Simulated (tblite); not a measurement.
**C2H2F3: frequency calculation**

System: C2H2F3, multiplicity 2, SMILES [CH2]C(F)(F)F.
Method: GFN2-xTB harmonic vibrations, gas phase (tblite 0.8.0).

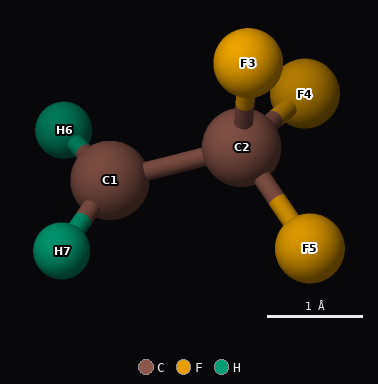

Figure 1. The structure (ball-and-stick view, seen at a tilt; atoms are numbered from 1 in the order of the input). Bond lengths as drawn: C–C 1.47 Å, C–F 1.34 to 1.36 Å and C–H 1.07 Å.

## The input
```
{"job": {"kind": "ir", "xc": "GFN2-xTB", "basis": "xTB"}, "charge": 0, "multiplicity": 2}
C     -0.681729     0.840743    -0.358331
C     -1.447633    -0.202621     0.337720
F     -2.677459     0.228077     0.727321
F     -0.844672    -0.636524     1.453383
F     -1.675171    -1.281489    -0.431205
H      0.013027     1.437041     0.197130
H     -0.871904     1.015077    -1.397950
```

The first line tells a small driver script what to run in tblite; the rest is the geometry in Å.

Run on 1 CPU thread, shared host.

Command:
```bash
OMP_NUM_THREADS=1 python <driver script> task.json out
```

## What the program printed
```
mode    cm-1     km/mol
  1      27.5      0.64
  2     309.8      9.10
  3     341.2      1.32
  4     451.5      0.43
  5     470.1      8.57
  6     550.5     48.67
  7     567.7     42.15
  8     832.5     34.66
  9     872.6     39.83
 10     950.7    326.98
 11    1100.9    267.56
 12    1192.5    152.90
 13    1321.0     45.24
 14    3152.2      2.22
 15    3217.0      1.00
ZPE 91.860  H(298)-E 109.038  G(298)-E 14.801 kJ/mol  S 316.07 J/(mol K)
```

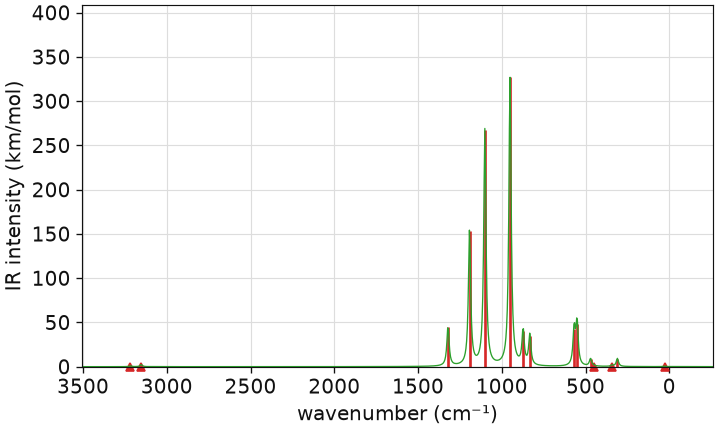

Figure 2. Harmonic infrared spectrum, unscaled: sticks (degenerate modes added up, dark ones marked on the axis) with a Lorentzian envelope of 16 cm⁻¹ full width, scaled to the tallest stick. 15 modes from 28 to 3217 cm⁻¹, none imaginary. The strongest line is at 951 cm⁻¹ (327 km/mol). All modes, in cm⁻¹ (km/mol): 28 (0.6), 310 (9.1), 341 (1.3), 452 (0.4), 470 (8.6), 550 (49), 568 (42), 832 (35), 873 (40), 951 (327), 1101 (268), 1192 (153), 1321 (45), 3152 (2.2), 3217 (1.0).

## Summary

- outcome: converged
- total energy: −528.2774 eV
- zero-point energy: 21.9550 kcal/mol
- peak memory: 0.3 GiB

The GFN2-xTB harmonic vibrations run behind this (7 atoms in its input) took 0.12 s of wall time on one thread of Arm Neoverse V1. The machine was shared, so the time is rough.
